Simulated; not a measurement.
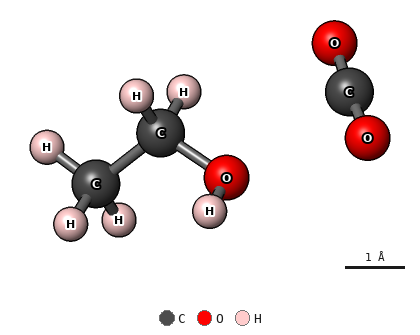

**Figure 1.** The starting structure (ball-and-stick view, seen at a tilt).

## Run report: C3H6O3, geometry relaxation (part 1 of 2)

C3H6O3, computed with RKS PBE0-D4/def2-TZVPP.

**Log**
```
The last accepted step is kept in [file] (removed where the run ends without a failure and the disk answers)
Engine: dft, x86_64-unknown-linux-gnu
Functional definition: PBE0
  parameter a = 0.25
  parameter kappa = 0.804
  parameter beta = 0.06672455060314922
  exchange = (1 - a)*pbe_x(kappa = kappa, mu = beta*pi^2/3) + a*exact_x
  correlation = pbe_c(beta = beta)
1347 factors; their error is unknown
mean field evaluation 1: about -9334.4587 eV, gradient 7.3e1 eV
mean field evaluation 2: about -9326.6295 eV, gradient 9.9e1 eV
mean field evaluation 4: about -9344.1210 eV, gradient 3.8e0 eV
mean field evaluation 8: about -9344.1499 eV, gradient 1.7e-1 eV
mean field evaluation 16: about -9344.1617 eV, gradient 1.0e-3 eV
mean field -9344.16168685 eV, -343.3916082916 hartree, gradient 2.8e-5 eV, S^2 0.000000; 0 other end points of the search recorded, 0 dependent functions left out
the calculation of the forces begins
reference -9344.16171850 eV, -343.3916094545 hartree; 24, 24 occupied and 246, 246 virtual orbitals, 1347 factors
relax step   1: F+E_penalty+E_count = -9344.30951205 eV  Δ(F+E_penalty+E_count) = +0.000e0 eV  max|allowed force component| = 1.722e0 eV/Å  Δτ_max = 0.0000 Å  (30 SCF iters, accepted)
these checks for a lower state are left out or cut short: starts, cluster_reference, orbital_swaps, neighbouring_geometries, increment
1347 factors; their error is unknown
mean field -9344.23905192 eV, -343.3944514052 hartree, gradient 1.9e-5 eV, S^2 0.000000; 0 other end points of the search recorded, 0 dependent functions left out
[... from here on the field's lines of each further geometry are left out, up to the last ...]
relax step   2: F+E_penalty+E_count = -9344.38435836 eV  Δ(F+E_penalty+E_count) = -7.485e-2 eV  max|allowed force component| = 2.117e-1 eV/Å  Δτ_max = 0.0833 Å  (33 SCF iters, accepted)
relax step   3: F+E_penalty+E_count = -9344.38879299 eV  Δ(F+E_penalty+E_count) = -4.435e-3 eV  max|allowed force component| = 1.308e-1 eV/Å  Δτ_max = 0.0273 Å  (33 SCF iters, accepted)
relax step   4: F+E_penalty+E_count = -9344.38964038 eV  Δ(F+E_penalty+E_count) = -8.474e-4 eV  max|allowed force component| = 1.008e-1 eV/Å  Δτ_max = 0.0256 Å  (33 SCF iters, accepted)
relax step   5: F+E_penalty+E_count = -9344.39004214 eV  Δ(F+E_penalty+E_count) = -4.018e-4 eV  max|allowed force component| = 7.375e-2 eV/Å  Δτ_max = 0.0249 Å  (33 SCF iters, accepted)
relax step   6: F+E_penalty+E_count = -9344.39087994 eV  Δ(F+E_penalty+E_count) = -8.378e-4 eV  max|allowed force component| = 2.901e-2 eV/Å  Δτ_max = 0.0465 Å  (33 SCF iters, accepted)
relax step   7: F+E_penalty+E_count = -9344.39140421 eV  Δ(F+E_penalty+E_count) = -5.243e-4 eV  max|allowed force component| = 3.641e-2 eV/Å  Δτ_max = 0.0518 Å  (33 SCF iters, accepted)
relax step   8: F+E_penalty+E_count = -9344.39185571 eV  Δ(F+E_penalty+E_count) = -4.515e-4 eV  max|allowed force component| = 4.716e-2 eV/Å  Δτ_max = 0.0426 Å  (32 SCF iters, accepted)
relax step   9: F+E_penalty+E_count = -9344.39238956 eV  Δ(F+E_penalty+E_count) = -5.338e-4 eV  max|allowed force component| = 7.993e-2 eV/Å  Δτ_max = 0.0574 Å  (33 SCF iters, accepted)
relax step  10: F+E_penalty+E_count = -9344.39286823 eV  Δ(F+E_penalty+E_count) = -4.787e-4 eV  max|allowed force component| = 6.404e-2 eV/Å  Δτ_max = 0.0360 Å  (33 SCF iters, accepted)
relax step  11: F+E_penalty+E_count = -9344.39233548 eV  Δ(F+E_penalty+E_count) = +5.328e-4 eV  max|allowed force component| = 1.241e-1 eV/Å  Δτ_max = 0.1105 Å  (32 SCF iters, rejected (line search))
relax step  12: F+E_penalty+E_count = -9344.39363870 eV  Δ(F+E_penalty+E_count) = -7.705e-4 eV  max|allowed force component| = 3.877e-2 eV/Å  Δτ_max = 0.0546 Å  (33 SCF iters, accepted)
relax step  13: F+E_penalty+E_count = -9344.39414203 eV  Δ(F+E_penalty+E_count) = -5.033e-4 eV  max|allowed force component| = 6.607e-2 eV/Å  Δτ_max = 0.0952 Å  (32 SCF iters, accepted)
relax step  14: F+E_penalty+E_count = -9344.39447741 eV  Δ(F+E_penalty+E_count) = -3.354e-4 eV  max|allowed force component| = 4.626e-2 eV/Å  Δτ_max = 0.0093 Å  (34 SCF iters, accepted)
relax step  15: F+E_penalty+E_count = -9344.39490979 eV  Δ(F+E_penalty+E_count) = -4.324e-4 eV  max|allowed force component| = 2.446e-2 eV/Å  Δτ_max = 0.0295 Å  (33 SCF iters, accepted)
relax step  16: F+E_penalty+E_count = -9344.39537800 eV  Δ(F+E_penalty+E_count) = -4.682e-4 eV  max|allowed force component| = 5.983e-2 eV/Å  Δτ_max = 0.0701 Å  (33 SCF iters, accepted)
relax step  17: F+E_penalty+E_count = -9344.39559547 eV  Δ(F+E_penalty+E_count) = -2.175e-4 eV  max|allowed force component| = 1.195e-1 eV/Å  Δτ_max = 0.0814 Å  (33 SCF iters, accepted)
relax step  18: F+E_penalty+E_count = -9344.39592927 eV  Δ(F+E_penalty+E_count) = -3.338e-4 eV  max|allowed force component| = 8.322e-2 eV/Å  Δτ_max = 0.0039 Å  (35 SCF iters, accepted)
relax step  19: F+E_penalty+E_count = -9344.39593864 eV  Δ(F+E_penalty+E_count) = -9.371e-6 eV  max|allowed force component| = 8.298e-2 eV/Å  Δτ_max = 0.0024 Å  (35 SCF iters, accepted)
relax step  20: F+E_penalty+E_count = -9344.39651717 eV  Δ(F+E_penalty+E_count) = -5.785e-4 eV  max|allowed force component| = 4.249e-2 eV/Å  Δτ_max = 0.0572 Å  (33 SCF iters, accepted)
relax step  21: F+E_penalty+E_count = -9344.39426918 eV  Δ(F+E_penalty+E_count) = +2.248e-3 eV  max|allowed force component| = 1.867e-1 eV/Å  Δτ_max = 0.1989 Å  (32 SCF iters, rejected (line search))
relax step  22: F+E_penalty+E_count = -9344.39720157 eV  Δ(F+E_penalty+E_count) = -6.844e-4 eV  max|allowed force component| = 4.619e-2 eV/Å  Δτ_max = 0.0948 Å  (32 SCF iters, accepted)
relax step  23: F+E_penalty+E_count = -9344.39709167 eV  Δ(F+E_penalty+E_count) = +1.099e-4 eV  max|allowed force component| = 9.736e-2 eV/Å  Δτ_max = 0.0975 Å  (32 SCF iters, rejected (line search))
relax step  24: F+E_penalty+E_count = -9344.39763647 eV  Δ(F+E_penalty+E_count) = -4.349e-4 eV  max|allowed force component| = 2.944e-2 eV/Å  Δτ_max = 0.0474 Å  (33 SCF iters, accepted)
relax step  25: F+E_penalty+E_count = -9344.39800203 eV  Δ(F+E_penalty+E_count) = -3.656e-4 eV  max|allowed force component| = 3.003e-2 eV/Å  Δτ_max = 0.0490 Å  (33 SCF iters, accepted)
relax step  26: F+E_penalty+E_count = -9344.39840068 eV  Δ(F+E_penalty+E_count) = -3.987e-4 eV  max|allowed force component| = 5.429e-2 eV/Å  Δτ_max = 0.0713 Å  (33 SCF iters, accepted)
relax step  27: F+E_penalty+E_count = -9344.39852300 eV  Δ(F+E_penalty+E_count) = -1.223e-4 eV  max|allowed force component| = 8.696e-2 eV/Å  Δτ_max = 0.0730 Å  (33 SCF iters, accepted)
relax step  28: F+E_penalty+E_count = -9344.39901011 eV  Δ(F+E_penalty+E_count) = -4.871e-4 eV  max|allowed force component| = 4.857e-2 eV/Å  Δτ_max = 0.0078 Å  (34 SCF iters, accepted)
relax step  29: F+E_penalty+E_count = -9344.39947413 eV  Δ(F+E_penalty+E_count) = -4.640e-4 eV  max|allowed force component| = 1.822e-2 eV/Å  Δτ_max = 0.0351 Å  (34 SCF iters, accepted)
relax step  30: F+E_penalty+E_count = -9344.40016457 eV  Δ(F+E_penalty+E_count) = -6.904e-4 eV  max|allowed force component| = 2.099e-2 eV/Å  Δτ_max = 0.0924 Å  (32 SCF iters, accepted)
relax step  31: F+E_penalty+E_count = -9344.39810644 eV  Δ(F+E_penalty+E_count) = +2.058e-3 eV  max|allowed force component| = 1.625e-1 eV/Å  Δτ_max = 0.1951 Å  (31 SCF iters, rejected (line search))
relax step  32: F+E_penalty+E_count = -9344.40072579 eV  Δ(F+E_penalty+E_count) = -5.612e-4 eV  max|allowed force component| = 5.300e-2 eV/Å  Δτ_max = 0.0901 Å  (32 SCF iters, accepted)
relax step  33: F+E_penalty+E_count = -9344.40070348 eV  Δ(F+E_penalty+E_count) = +2.230e-5 eV  max|allowed force component| = 7.618e-2 eV/Å  Δτ_max = 0.0859 Å  (33 SCF iters, rejected (line search))
relax step  34: F+E_penalty+E_count = -9344.40100407 eV  Δ(F+E_penalty+E_count) = -2.783e-4 eV  max|allowed force component| = 3.643e-2 eV/Å  Δτ_max = 0.0410 Å  (33 SCF iters, accepted)
relax step  35: F+E_penalty+E_count = -9344.40121846 eV  Δ(F+E_penalty+E_count) = -2.144e-4 eV  max|allowed force component| = 2.049e-2 eV/Å  Δτ_max = 0.0486 Å  (33 SCF iters, accepted)
relax step  36: F+E_penalty+E_count = -9344.40105050 eV  Δ(F+E_penalty+E_count) = +1.680e-4 eV  max|allowed force component| = 5.154e-2 eV/Å  Δτ_max = 0.0685 Å  (33 SCF iters, rejected (line search))
relax step  37: F+E_penalty+E_count = -9344.40130049 eV  Δ(F+E_penalty+E_count) = -8.203e-5 eV  max|allowed force component| = 1.280e-2 eV/Å  Δτ_max = 0.0334 Å  (33 SCF iters, accepted)
relax step  38: F+E_penalty+E_count = -9344.40131530 eV  Δ(F+E_penalty+E_count) = -1.481e-5 eV  max|allowed force component| = 7.921e-3 eV/Å  Δτ_max = 0.0058 Å  (35 SCF iters, accepted)
relax step  39: F+E_penalty+E_count = -9344.40132126 eV  Δ(F+E_penalty+E_count) = -5.960e-6 eV  max|allowed force component| = 3.824e-3 eV/Å  Δτ_max = 0.0038 Å  (35 SCF iters, accepted)
the calculation of the forces begins
reference -9344.24793643 eV, -343.3947779052 hartree; 24, 24 occupied and 246, 246 virtual orbitals, 1347 factors
relax step  40: F+E_penalty+E_count = -9344.40132382 eV  Δ(F+E_penalty+E_count) = -2.556e-6 eV  max|allowed force component| = 1.820e-3 eV/Å  Δτ_max = 0.0017 Å  (35 SCF iters, accepted)
```

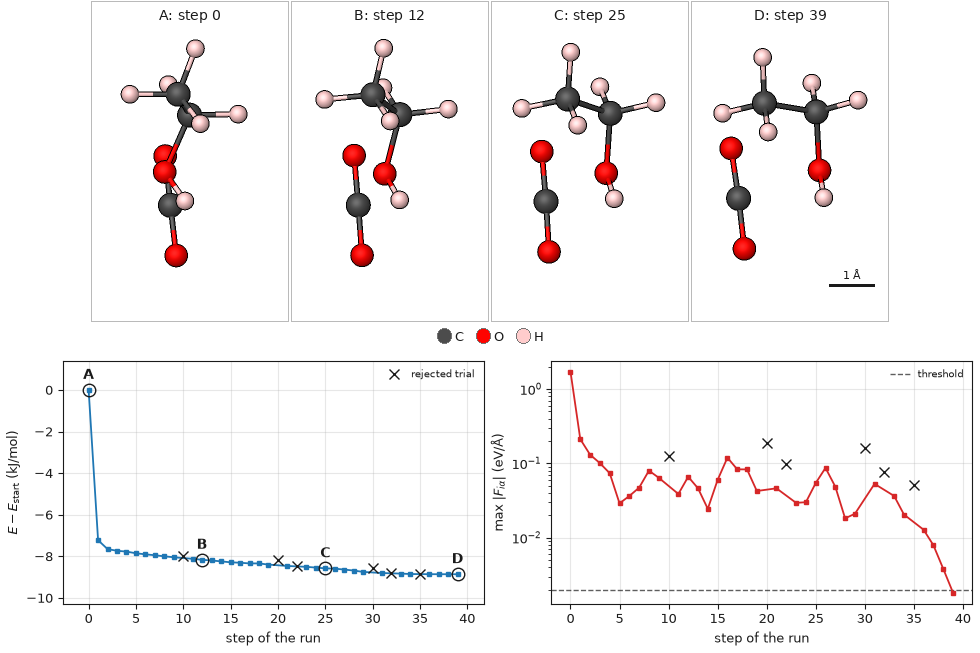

**Figure 2.** Frames of the relaxation (ball-and-stick view, seen at an oblique angle) above the curves, on which the letters mark them (the first geometry is step 0 here and step 1 in the log).

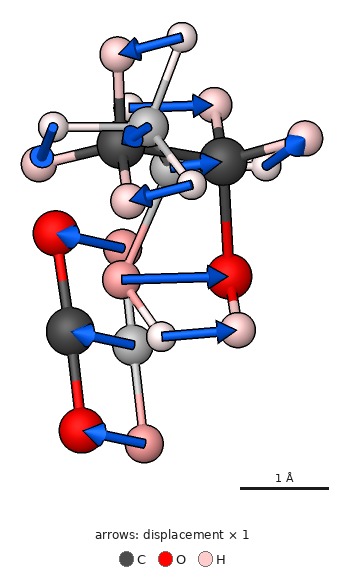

**Figure 3.** Start (faint) and end (solid) with the displacements as blue arrows, at true length (ball-and-stick view, seen at an oblique angle). The two geometries are laid on each other by the best rigid fit. Over 39 geometry steps the energy falls by 8.86 kJ/mol. Largest force component: 1.7 eV/Å at the start, 0.0018 eV/Å at the end. The line search rejected the trial steps at points 10, 20, 22, 30, 32, 35 (counted from 0) and went back. The largest move after the best rigid fit is that of O3, 1.25 Å. Largest moves by element: O 1.25 Å, H 1.22 Å, C 0.85 Å. Distances before and after: C2–H10 1.118 → 1.097 Å, O4–C5 1.175 → 1.157 Å, C1–H7 1.111 → 1.094 Å, C5–O6 1.175 → 1.157 Å. (Atoms are counted from 1 in the order of the input.)

```
1347 factors; their error is unknown
mean field -9344.24790516 eV, -343.3947767560 hartree, gradient 2.2e-5 eV, S^2 0.000000; 1 other end points of the search recorded, 0 dependent functions left out
the calculation of the forces begins
reference -9344.24793643 eV, -343.3947779052 hartree; 24, 24 occupied and 246, 246 virtual orbitals, 1347 factors
Total energy: -9344.40135509 eV, -343.4004159367 hartree
Atom 0 at    -0.629084     0.798790     2.421534 Å, force    -0.000068    -0.000738    -0.000155 eV/Å
Atom 1 at     0.535406     1.156555     1.525497 Å, force    -0.000112     0.001820     0.000677 eV/Å
Atom 2 at     1.009134     0.053857     0.773957 Å, force    -0.000074    -0.001329    -0.001370 eV/Å
Atom 3 at    -0.063412    -1.764472    -1.398367 Å, force     0.000001    -0.001285     0.000150 eV/Å
Atom 4 at    -0.542613    -0.712383    -1.365433 Å, force     0.000908     0.000782    -0.000176 eV/Å
Atom 5 at    -1.054463     0.325737    -1.369487 Å, force    -0.000959     0.000634    -0.000068 eV/Å
Atom 6 at    -0.339685     0.050118     3.164451 Å, force    -0.000362     0.000152     0.000106 eV/Å
Atom 7 at    -0.985024     1.679297     2.961112 Å, force    -0.000046     0.000252     0.000517 eV/Å
Atom 8 at    -1.457339     0.397882     1.835007 Å, force    -0.000220    -0.000191     0.000086 eV/Å
Atom 9 at     1.350627     1.596674     2.113497 Å, force     0.000081     0.000066     0.000070 eV/Å
Atom 10 at     0.230747     1.899606     0.786836 Å, force     0.000327    -0.000137    -0.000256 eV/Å
Atom 11 at     1.299425    -0.631061     1.378435 Å, force     0.000525    -0.000027     0.000418 eV/Å
Dipole moment:     0.017554     0.053181     0.412182 e Å
```

The PBE0-D4/def2-TZVPP relaxation behind this (12 atoms in its input) took 5.6 min of wall time on 4 threads of Intel Xeon at 2.5 GHz (Skylake/Cascade Lake), with a peak memory of 0.77 GiB. Command: `dft run input.yaml --threads 4 --pin off --max-ram 10240MiB --backend cpu --events-out ev --progress --plain --runs-dir out`. The host was shared with other jobs. The program was a development build.
